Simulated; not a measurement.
**Simulated STM of Cu(110)-(2x1)-O added row**

Wanted: filled- and empty-state images of Cu(110)-(2x1)-O added row.

Main program and level: unnamed code; plane-wave DFT, PBE-D3(BJ), built-in PAW, in the first sound run; inputs show where later runs differ.

## Step 1: The structure

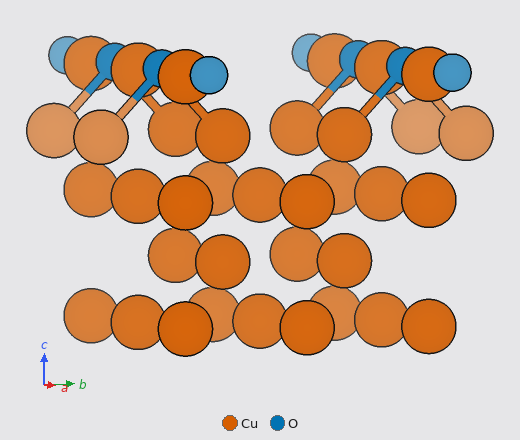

The starting structure, seen from the side, with the c axis up (copper orange, oxygen blue). 2×1×1 cells are drawn. Some periodic images of atoms are drawn too.

The cell holds 10 atoms: 9 Cu and 1 O. Its edges and angles: a = 3.610 Å, b = 5.105 Å, c = 22.205 Å, α = 90.0°, β = 90.0°, γ = 90.0°. Vacuum lies along c.

## Step 2: Relaxing the slab

The structure is relaxed first, because levels and dipoles at a surface follow the positions of the outer atoms.

Input file input.yaml:

```yaml
crystal:
  lattice:
    - [3.61, 0.0, 0.0]
    - [0.0, 5.1053109602, 0.0]
    - [0.0, 0.0, 22.2053109602]
  atoms:
    - { symbol: Cu, position: [0.0, 0.0, 0.3827913068] }
    - { symbol: Cu, position: [0.0, 0.5, 0.3827913068] }
    - { symbol: Cu, position: [0.5, 0.25, 0.4402697966] }
    - { symbol: Cu, position: [0.5, 0.75, 0.4402697966] }
    - { symbol: Cu, position: [0.0, 0.0, 0.4977482864] }
    - { symbol: Cu, position: [0.0, 0.5, 0.4977482864] }
    - { symbol: Cu, position: [0.5, 0.25, 0.5552267763] }
    - { symbol: Cu, position: [0.5, 0.75, 0.5552267763] }
    - { symbol: Cu, position: [0.0, 0.0, 0.6127052661] }
    - { symbol: O, position: [0.5, 0.0, 0.6172086932] }
kpoints:
  mp_grid: { grid: [8, 6, 1] }
hamiltonian:
  xc: pbe
  dispersion: d3bj
scf:
  occupations: { method: fermi_dirac, width: 0.1 }
  convergence: { dr2_threshold: 1.0e-08 }
efield:
  axis: 3
  dipole_correction: true
  ramp_position: 0.97
  ramp_width: 0.06
relax:
  f_tol: 0.015
  max_steps: 90
  constraints: [{ sites: [0, 1, 2, 3] }]
output:
  write_potential: true
  write_density: true
  volumetric_format: npy
```

Started as:

```console
$ dft run input.yaml --threads 4 --pin off --max-ram 6144MiB --backend cpu --events-out ev --progress --plain --runs-dir out
```

Numbers of over 12 decimals in the logs are rounded to 6 here.

Log:

```text
Engine: dft, x86_64-unknown-linux-gnu
Pseudopotentials: kind: paw
Pseudopotential: Cu, paw, valence charge 19, recommended cutoff 420 eV (normal), Cu.paw
Pseudopotential: O, paw, valence charge 6, recommended cutoff 420 eV (normal), O.paw
Functional definition: PBE
  parameter kappa = 0.804
  parameter beta = 0.066725
  exchange = pbe_x(kappa = kappa, mu = beta*pi^2/3)
  correlation = pbe_c(beta = beta)
Crystal: 10 atoms, lattice volume = 409.248 Å³
Basis set: ecut = 420 eV, 7979 PW (Γ), exchange–correlation on 50×72×300 points (8 copies of the dense FFT grid, shifted against one another)
Bands: 107, of which v1, the nominal top of the filled ones, is band 89 counted from 1 (88 counted from 0)
Symmetry: 4 space group operations
Space group: Pmm2 (ITA 25), of the structure as read, at distance tolerance 7.4e-5 Å
k-points: 20 of 48
Non-local potential: Cu, projectors of the file, l = 0: 3, l = 1: 2, l = 2: 3, l = 3: 1
Non-local potential: O, projectors of the file, l = 0: 2, l = 1: 2, l = 2: 1
PAW form: soft (Blöchl's): semilocal exchange-correlation on the pseudo side does not see the compensation charge
PAW one-centre angular grid: Cu, 590 points (default); XC on 64 Gauss nodes
PAW one-centre angular grid: O, 110 points (default); XC on 64 Gauss nodes
Initial density: superposition of atomic densities (neutral atoms: chi_scale 0, normalization atom), corrected by the library's trained network
Initial wavefunctions: pseudopotential atomic-orbital guess
Functional: x = pbe(κ = 0.804, μ = 0.219515), c = pbe(β = 0.066725)
SCF iter   1: F=—  HF=-60193.009240 eV  |F-HF|=—  |Δ(HF+E_count)|=         —  Δρ=4.41e-3  dr2=3.49e-1  ethr=1.77e-3  p=-0.025 e·Å  D=-1.09e-2 V/Å  ΔV_dip=0.24 eV  dr2_dipole=1.10e-1  V_vac-E_F(+/−)=4.38/4.14 eV  ⟨swp⟩=7.8  Hψ=9755  notcnv=0  defer=64
efield: sawtooth ramp at fractional position 0.9700 (set: `efield.ramp_position`, or a place that a band, a saddle search or an elastic batch's reference lends), width 0.0600; the density the first Hamiltonian is built on has a dipole p = -0.025 e·Å; the dipole correction subtracts the counter field D = -1.09e-2 V/Å, which shifts the + side's vacuum level by +0.24 eV against the − side's; the planar-averaged density in the ramp window peaks in size at 6.9e-6 e/Å³
preconditioner: auto → LDOS  [metal: Δε(μ)=0.058 eV  Ē_g=8.212 eV  σ=0.100 eV  W_gap=0.14  n_scr=96 (ndim 8)  ℏωp=18.8 eV  f_vac=0.667  D(μ)=2.95/eV (n_scr^D=8)  β→1.0]
SCF iter   2: F=—  HF=-60193.019161 eV  |F-HF|=—  |Δ(HF+E_count)|=   9.92e-3  Δρ=7.26e-3  dr2=1.45e-1  ethr=1.97e-4  p=0.005 e·Å  D=2.28e-3 V/Å  ΔV_dip=-0.05 eV  dr2_dipole=1.46e-3  V_vac-E_F(+/−)=4.29/4.34 eV  ⟨swp⟩=2.5  Hψ=3586  notcnv=0  defer=160
SCF iter   3: F=—  HF=-60192.995568 eV  |F-HF|=—  |Δ(HF+E_count)|=   2.36e-2  Δρ=9.80e-4  dr2=4.69e-3  ethr=8.21e-5  p=0.005 e·Å  D=2.22e-3 V/Å  ΔV_dip=-0.05 eV  dr2_dipole=3.46e-6  V_vac-E_F(+/−)=4.30/4.35 eV  ⟨swp⟩=2.0  Hψ=3071  notcnv=0  defer=160
SCF iter   4: F=—  HF=-60192.996289 eV  |F-HF|=—  |Δ(HF+E_count)|=   7.21e-4  Δρ=7.33e-4  dr2=1.84e-3  ethr=2.65e-6  p=0.007 e·Å  D=3.08e-3 V/Å  ΔV_dip=-0.07 eV  dr2_dipole=1.75e-4  V_vac-E_F(+/−)=4.27/4.34 eV  ⟨swp⟩=2.0  Hψ=3138  notcnv=0  defer=160
SCF iter   5: F=—  HF=-60192.996423 eV  |F-HF|=—  |Δ(HF+E_count)|=   1.34e-4  Δρ=4.12e-4  dr2=4.70e-4  ethr=1.04e-6  p=0.008 e·Å  D=3.66e-3 V/Å  ΔV_dip=-0.08 eV  dr2_dipole=6.21e-6  V_vac-E_F(+/−)=4.27/4.35 eV  ⟨swp⟩=2.0  Hψ=2926  notcnv=0  defer=160
SCF iter   6: F=—  HF=-60192.996484 eV  |F-HF|=—  |Δ(HF+E_count)|=   6.03e-5  Δρ=9.82e-5  dr2=4.21e-5  ethr=2.65e-7  p=0.009 e·Å  D=3.93e-3 V/Å  ΔV_dip=-0.09 eV  dr2_dipole=7.19e-7  V_vac-E_F(+/−)=4.27/4.36 eV  ⟨swp⟩=2.0  Hψ=2906  notcnv=0  defer=160
SCF iter   7: F=—  HF=-60192.996434 eV  |F-HF|=—  |Δ(HF+E_count)|=   5.02e-5  Δρ=6.33e-5  dr2=1.45e-5  ethr=2.38e-8  p=0.009 e·Å  D=4.16e-3 V/Å  ΔV_dip=-0.09 eV  dr2_dipole=9.56e-7  V_vac-E_F(+/−)=4.27/4.36 eV  ⟨swp⟩=2.2  Hψ=3085  notcnv=0  defer=160
SCF iter   8: F=—  HF=-60192.996270 eV  |F-HF|=—  |Δ(HF+E_count)|=   1.63e-4  Δρ=2.18e-5  dr2=2.41e-6  ethr=8.20e-9  p=0.010 e·Å  D=4.26e-3 V/Å  ΔV_dip=-0.09 eV  dr2_dipole=3.79e-10  V_vac-E_F(+/−)=4.27/4.36 eV  ⟨swp⟩=2.0  Hψ=3051  notcnv=0  defer=157
SCF iter   9: F=—  HF=-60192.996271 eV  |F-HF|=—  |Δ(HF+E_count)|=   6.40e-7  Δρ=8.78e-6  dr2=3.09e-7  ethr=1.36e-9  p=0.010 e·Å  D=4.33e-3 V/Å  ΔV_dip=-0.10 eV  dr2_dipole=1.27e-8  V_vac-E_F(+/−)=4.27/4.37 eV  ⟨swp⟩=2.1  Hψ=2855  notcnv=0  defer=157
SCF iter  10: F=—  HF=-60192.996272 eV  |F-HF|=—  |Δ(HF+E_count)|=   1.33e-6  Δρ=6.98e-6  dr2=1.30e-7  ethr=1.75e-10  p=0.010 e·Å  D=4.37e-3 V/Å  ΔV_dip=-0.10 eV  dr2_dipole=3.51e-10  V_vac-E_F(+/−)=4.27/4.37 eV  ⟨swp⟩=2.1  Hψ=3067  notcnv=0  defer=157
SCF iter  11: F=—  HF=-60192.996273 eV  |F-HF|=—  |Δ(HF+E_count)|=   2.24e-7  Δρ=3.61e-6  dr2=4.75e-8  ethr=7.33e-11  p=0.010 e·Å  D=4.37e-3 V/Å  ΔV_dip=-0.10 eV  dr2_dipole=6.55e-9  V_vac-E_F(+/−)=4.27/4.37 eV  ⟨swp⟩=2.0  Hψ=2932  notcnv=0  defer=157
SCF iter  12: F=-60192.996273 eV  HF=-60192.996273 eV  |F-HF|=5.52e-8  |Δ(HF+E_count)|=   5.46e-8  Δρ=1.08e-6  dr2=5.44e-9  ethr=5.65e-12  p=0.010 e·Å  D=4.38e-3 V/Å  ΔV_dip=-0.10 eV  dr2_dipole=8.46e-10  V_vac-E_F(+/−)=4.27/4.37 eV  ⟨swp⟩=7.2  Hψ=14130  notcnv=0
SCF 1 converged in 12 iterations: F = -60192.996273 eV  dr2 = 5.44e-9
  greatest PAW one-centre occupation: 1.000 electrons in one spin orbital (limit 2), on the Cu atom at site 1 (counted from 0), in its partial waves of l = 0
relax step   1: F+E_penalty+E_count = -60192.99627272 eV  Δ(F+E_penalty+E_count) = +0.000e0 eV  max|allowed force component| = 1.943e0 eV/Å  Δτ_max = 0.0000 Å  (12 SCF iters, accepted)
Initial density: handed on by an earlier stage of this run
Initial wavefunctions: those handed on with the density
iter 1 solved again at ethr=7.49e-6 eV; its pass at ethr=3.10e-3 eV (dr2=1.33e-2 eV) is discarded
SCF iter   1: F=—  HF=-60193.103867 eV  |F-HF|=—  |Δ(HF+E_count)|=         —  Δρ=1.64e-3  dr2=1.33e-2  ethr=7.49e-6  p=0.010 e·Å  D=4.38e-3 V/Å  ΔV_dip=-0.10 eV  dr2_dipole=3.44e-3  V_vac-E_F(+/−)=4.28/4.38 eV  ⟨swp⟩=2.0  Hψ=6578  notcnv=0  defer=161
[...]
SCF 3 converged in 11 iterations: F = -60193.208539 eV  dr2 = 4.47e-9
relax step   3: F+E_penalty+E_count = -60193.20853884 eV  Δ(F+E_penalty+E_count) = -1.073e-1 eV  max|allowed force component| = 3.711e-1 eV/Å  Δτ_max = 0.0600 Å  (11 SCF iters, accepted)
[...]
relax step   4: F+E_penalty+E_count = -60193.21970990 eV  Δ(F+E_penalty+E_count) = -1.117e-2 eV  max|allowed force component| = 3.796e-2 eV/Å  Δτ_max = 0.0590 Å  (11 SCF iters, accepted)
[...]
relax step   5: F+E_penalty+E_count = -60193.21975301 eV  Δ(F+E_penalty+E_count) = -4.311e-5 eV  max|allowed force component| = 1.839e-2 eV/Å  Δτ_max = 0.0139 Å  (10 SCF iters, accepted)
SCF iter   1: F=—  HF=-60193.220571 eV  |F-HF|=—  |Δ(HF+E_count)|=         —  Δρ=6.47e-4  dr2=7.41e-4  ethr=4.20e-6  p=-0.042 e·Å  D=-1.86e-2 V/Å  ΔV_dip=0.41 eV  dr2_dipole=9.35e-8  V_vac-E_F(+/−)=4.76/4.35 eV  ⟨swp⟩=3.1  Hψ=4644  notcnv=0  defer=156
efield: sawtooth ramp at fractional position 0.9700 (set: `efield.ramp_position`, or a place that a band, a saddle search or an elastic batch's reference lends), width 0.0600; the density the first Hamiltonian is built on has a dipole p = -0.042 e·Å; the dipole correction subtracts the counter field D = -1.86e-2 V/Å, which shifts the + side's vacuum level by +0.41 eV against the − side's; the planar-averaged density in the ramp window peaks in size at 2.5e-6 e/Å³
preconditioner: auto → LDOS  [metal: Δε(μ)=0.029 eV  Ē_g=8.233 eV  σ=0.100 eV  W_gap=0.07  n_scr=96 (ndim 8)  ℏωp=18.8 eV  f_vac=0.665  D(μ)=3.04/eV (n_scr^D=8)  β→1.0]
SCF iter   2: F=—  HF=-60193.220326 eV  |F-HF|=—  |Δ(HF+E_count)|=   2.45e-4  Δρ=2.75e-4  dr2=2.49e-4  ethr=4.18e-7  p=-0.041 e·Å  D=-1.81e-2 V/Å  ΔV_dip=0.40 eV  dr2_dipole=1.91e-5  V_vac-E_F(+/−)=4.75/4.35 eV  ⟨swp⟩=2.0  Hψ=4279  notcnv=0  defer=158
SCF iter   3: F=—  HF=-60193.220326 eV  |F-HF|=—  |Δ(HF+E_count)|=   3.90e-7  Δρ=3.49e-4  dr2=3.14e-4  ethr=1.41e-7  p=-0.042 e·Å  D=-1.86e-2 V/Å  ΔV_dip=0.41 eV  dr2_dipole=8.83e-6  V_vac-E_F(+/−)=4.76/4.35 eV  ⟨swp⟩=2.2  Hψ=3794  notcnv=0  defer=158
SCF iter   4: F=—  HF=-60193.220284 eV  |F-HF|=—  |Δ(HF+E_count)|=   4.20e-5  Δρ=1.10e-4  dr2=3.36e-5  ethr=1.41e-7  p=-0.042 e·Å  D=-1.85e-2 V/Å  ΔV_dip=0.41 eV  dr2_dipole=1.06e-6  V_vac-E_F(+/−)=4.76/4.35 eV  ⟨swp⟩=2.0  Hψ=2921  notcnv=0  defer=158
SCF iter   5: F=—  HF=-60193.220164 eV  |F-HF|=—  |Δ(HF+E_count)|=   1.20e-4  Δρ=6.96e-5  dr2=1.15e-5  ethr=1.90e-8  p=-0.042 e·Å  D=-1.84e-2 V/Å  ΔV_dip=0.41 eV  dr2_dipole=6.19e-9  V_vac-E_F(+/−)=4.76/4.35 eV  ⟨swp⟩=2.2  Hψ=3629  notcnv=0  defer=158
SCF iter   6: F=—  HF=-60193.219986 eV  |F-HF|=—  |Δ(HF+E_count)|=   1.78e-4  Δρ=1.05e-5  dr2=2.86e-7  ethr=6.48e-9  p=-0.042 e·Å  D=-1.84e-2 V/Å  ΔV_dip=0.41 eV  dr2_dipole=1.09e-8  V_vac-E_F(+/−)=4.76/4.35 eV  ⟨swp⟩=2.0  Hψ=2935  notcnv=0  defer=158
SCF iter   7: F=—  HF=-60193.219987 eV  |F-HF|=—  |Δ(HF+E_count)|=   1.17e-6  Δρ=4.05e-6  dr2=3.66e-8  ethr=1.62e-10  p=-0.042 e·Å  D=-1.84e-2 V/Å  ΔV_dip=0.41 eV  dr2_dipole=4.15e-11  V_vac-E_F(+/−)=4.76/4.35 eV  ⟨swp⟩=2.8  Hψ=4417  notcnv=0  defer=158
SCF iter   8: F=—  HF=-60193.219988 eV  |F-HF|=—  |Δ(HF+E_count)|=   8.55e-7  Δρ=2.63e-6  dr2=1.84e-8  ethr=5.65e-12  p=-0.042 e·Å  D=-1.84e-2 V/Å  ΔV_dip=0.41 eV  dr2_dipole=6.09e-10  V_vac-E_F(+/−)=4.76/4.35 eV  ⟨swp⟩=9.3  Hψ=14484  notcnv=0
SCF iter   9: F=-60193.219988 eV  HF=-60193.219988 eV  |F-HF|=3.06e-8  |Δ(HF+E_count)|=   2.17e-7  Δρ=1.23e-6  dr2=5.24e-9  ethr=5.65e-12  p=-0.042 e·Å  D=-1.84e-2 V/Å  ΔV_dip=0.41 eV  dr2_dipole=3.06e-10  V_vac-E_F(+/−)=4.76/4.35 eV  ⟨swp⟩=8.3  Hψ=13018  notcnv=0
SCF 6 converged in 9 iterations: F = -60193.219988 eV  dr2 = 5.24e-9
relax step   6: F+E_penalty+E_count = -60193.21998822 eV  Δ(F+E_penalty+E_count) = -2.352e-4 eV  max|allowed force component| = 1.271e-3 eV/Å  Δτ_max = 0.0109 Å  (9 SCF iters, accepted)
NSCF: frozen V_eff on 20 k-points
the band table was solved once a step of the walk had ended and its energy, with any forces and stress, was formed, with the checks that follow a solve (11913 applications of the Hamiltonian). They found nothing against the state; the energy, forces and stress were not computed again (output.eigenvalues in the input reference)
WARN: The output density's exchange-correlation potential varies sharply where the density is thin. Do not read a vacuum level from v_tot or v_xc, or from such a field of the output density. On a cell that repeats whose density bears no net charge and no dipole along the vacuum's axis use v_es (v_loc + v_h of the components); under efield.dipole_correction with no amplitude use v_es + v_field, which holds any externa [...]
SCF converged after 9 iterations
Free energy (F): -60193.219988 eV
Harris-Foulkes:  -60193.219988 eV  (|F-HF|=3.06e-8)
Internal energy: -60193.120057 eV  (E = F + TS)
E sigma→0 (E₀):  -60193.170023 eV
Entropy (-TS):   -0.099931 eV (-9.993 meV/atom)
Fermi energy:    1.246986 eV
Dipole field:    D = -0.018410 V/Å  (p = -0.041637 e·Å, saw-weighted, corrected)
Work function:   Φ+ = 4.7596 eV   Φ− = 4.3508 eV
Levels:          The Fermi level and band energies are counted from a zero that moves with the ramp; work functions are not
--- Per-component energies (eV) ---
  E_band       = -5907.905242
  E_kinetic    = 2868.816156
  E_local      = -340004.014802  (includes V_loc(G=0)·N_el)
  E_nonlocal   = 3579.279867
  E_hartree    = 166453.423287
  E_xc         = -871.123447
  E_vxc        = -1122.357463  (∫ρ·V_xc dr)
  E_paw        = -15142.214929  (= ΣΔE_a)
  E_vpaw       = -4135.713504  (= ΣTr[D̂ρ^β])
  E_aug_tail   = 0.004786  (compensation charges beyond the density's cutoff)
  E_efield     = 0.000383  (sawtooth field / dipole correction)
  E_vefield    = -0.779331  (∫n·V_field dr)
  E_ewald      = 122926.061264
  E_disp       = -3.352623  (pairwise vdW)
  E_smearing   = -0.099931  (= −TS)
  E_closure    = 0.000000  (closes the sum)
  Σ components = -60193.219988   (vs F -60193.219988, Δ=0.00e0)
--- Forces (eV/Å), atoms counted from 1 ---
  atom   1  Cu     0.00000000     0.00000000     0.41797719
  atom   2  Cu     0.00000000     0.00000000     0.35020074
  atom   3  Cu     0.00000000     0.07867271    -0.38578827
  atom   4  Cu     0.00000000    -0.07867271    -0.38578827
  atom   5  Cu     0.00000000     0.00000000     0.00048926
  atom   6  Cu     0.00000000     0.00000000     0.00127066
  atom   7  Cu     0.00000000    -0.00104412     0.00061141
  atom   8  Cu     0.00000000     0.00104412     0.00061141
  atom   9  Cu     0.00000000     0.00000000     0.00024251
  atom  10  O      0.00000000     0.00000000     0.00012439
  max |Σ_I F_I| component: 4.90e-5 eV/Å
--- Band table (eV; the first three rows and the last of 20) ---
  k-point 0: bands = [... 85 lower, -0.0863, 0.0107, 1.0790, 1.2655, 1.6260, 2.5789, 2.9919, 3.4583, ... 14 higher]
  k-point 1: bands = [... 85 lower, -0.0977, -0.0319, 0.2952, 1.1281, 1.7701, 3.0926, 3.5129, 3.8117, ... 14 higher]
  k-point 2: bands = [... 85 lower, -0.2132, -0.0859, 0.0317, 0.7451, 1.9809, 3.2802, 4.0297, 5.0201, ... 14 higher]
  k-point 19: bands = [... 85 lower, 0.2617, 0.4581, 0.5108, 0.8428, 1.7629, 2.1989, 2.2745, 2.7473, ... 14 higher]
--- Relaxed structure (6 steps of the walk, 6 accepted, 0 SCFs on fresh bases) ---
  F+E_penalty+E_count = -60193.21998822 eV   max|allowed force component| = 1.271e-3 eV/Å
  atoms:
    - { symbol: Cu, position: [0.0, 0.0, 0.382791] }
    - { symbol: Cu, position: [0.0, 0.5, 0.382791] }
    - { symbol: Cu, position: [0.5, 0.25, 0.4402697966] }
    - { symbol: Cu, position: [0.5, 0.75, 0.4402697966] }
    - { symbol: Cu, position: [0.0, 0.0, 0.496222] }
    - { symbol: Cu, position: [0.0, 0.5, 0.498133] }
    - { symbol: Cu, position: [0.5, 0.256537, 0.552888] }
    - { symbol: Cu, position: [0.5, 0.743463, 0.552888] }
    - { symbol: Cu, position: [0.0, 0.0, 0.614292] }
    - { symbol: O, position: [0.5, 0.0, 0.623564] }
```

It took 1.9 min on 4 threads of Intel Xeon 6975P-C (Granite Rapids), shared host; peak memory 1.5 GiB.

This run has no spin polarisation although its electron count is odd.

The steps of the relaxation:

```csv
step,energy less that of the first step (eV),largest force component (eV/Å)
1,0.0000,1.9426
2,-0.1050,1.3583
3,-0.2123,0.3711
4,-0.2234,0.0380
5,-0.2235,0.0184
6,-0.2237,0.0013
```

The run keeps the 4 symmetry operations that it works with, so distortions that break them were not tested.

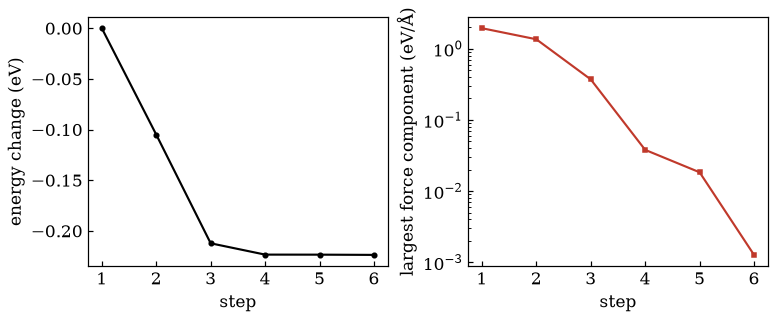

Energy and largest force along the relaxation.

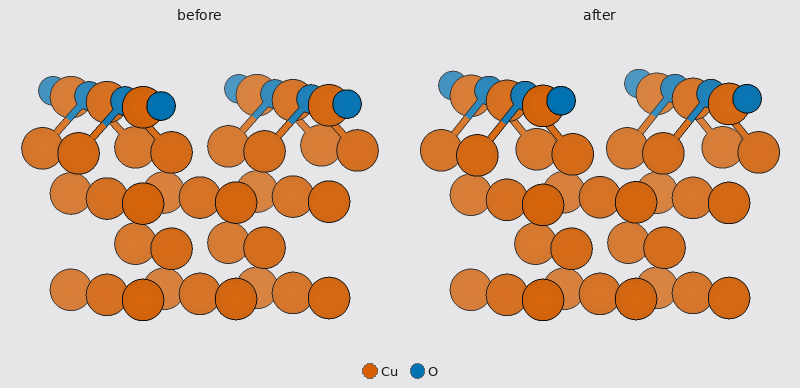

Before and after, at one scale.

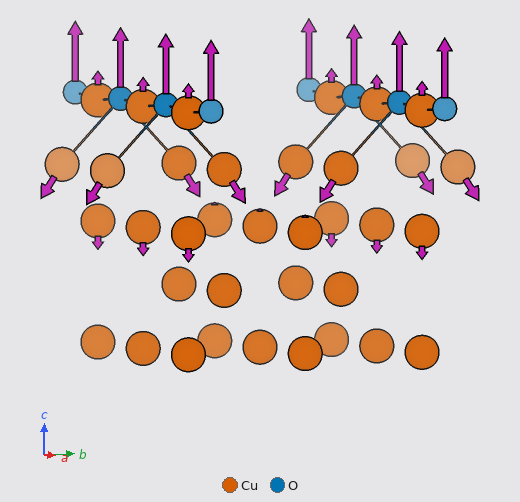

Displacements in the relaxation, exaggerated; the longest in the cell stands for 0.14 Å. 2×1×1 cells are drawn. Some periodic images of atoms are drawn too.

The atoms that moved most (Å):

```csv
atom,dx,dy,dz,length
O10,0.000,0.000,0.141,0.141
Cu7,0.000,0.033,-0.052,0.062
Cu8,0.000,-0.033,-0.052,0.062
Cu9,0.000,0.000,0.035,0.035
Cu5,0.000,0.000,-0.034,0.034
Cu6,0.000,0.000,0.009,0.009
```

This step gave:

| Item | Value |
| --- | --- |
| energy at zero smearing | -60193.1700 eV |
| work function, upper face | 4.760 eV |
| work function, lower face | 4.351 eV |
| dipole along the normal | -0.04164 e·Å |
| step between the vacuum levels | 0.4088 eV |

The relaxation took 6 steps and lowered the energy by 0.22 eV; the largest force on the free atoms ends at 0.0013 eV/Å.

The work function of the upper face is 4.76 eV.

[end of part 1 of 3]

[Logs are printed without paths, hosts, clocks, repeated set-up lines and the standing remarks that a program may print on its own settings, such as how far it seeks lower states.]

[Hosts, paths, dates, database ids (printed as entryN), source tags and the programs' standing remarks are cut or masked in the printed files.]
